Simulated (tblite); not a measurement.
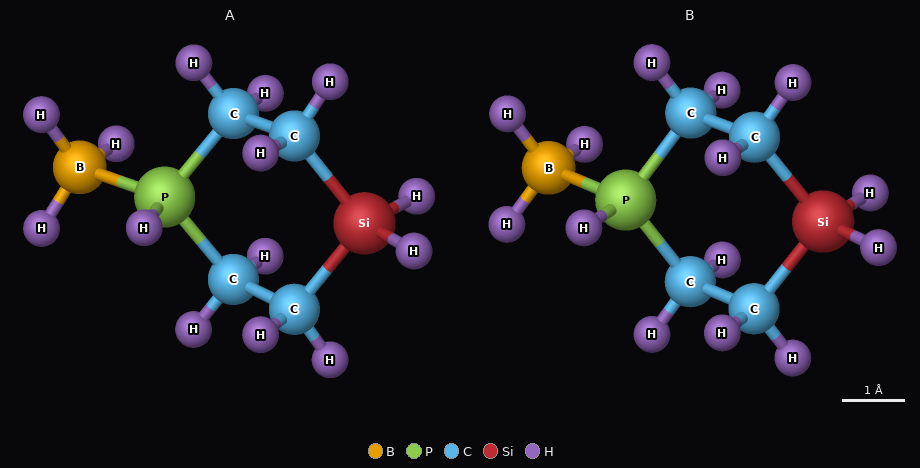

Two geometries of C4H14BPSi, drawn at one scale. One is the start of a relaxation, the other its converged end. A ball-and-stick model, seen at a tilt.

Level of theory: GFN2-xTB geometry optimisation, gas phase in tblite. 

**Which one is relaxed?**

Structure A is the relaxed one. After 66 geometry steps the energy has fallen by 9.79 kcal/mol. The atom that moves furthest after the best rigid fit is an H atom (0.33 Å). Largest moves by element: H 0.33 Å, B 0.15 Å, P 0.13 Å, Si 0.09 Å, C 0.07 Å. Near-neighbour distances that change, for instance: P–Si 3.354 → 3.458 Å, C–Si 1.877 → 1.902 Å, C–H 1.121 → 1.095 Å, C–C 1.545 → 1.526 Å. Among the angles between lasting bonds that change: C–P–H 110.1° → 99.2°, B–P–H 109.6° → 119.7°, B–P–C 108.9° → 115.6°. The run took 0.42 s on 1 thread of Arm Neoverse V2 (shared host).
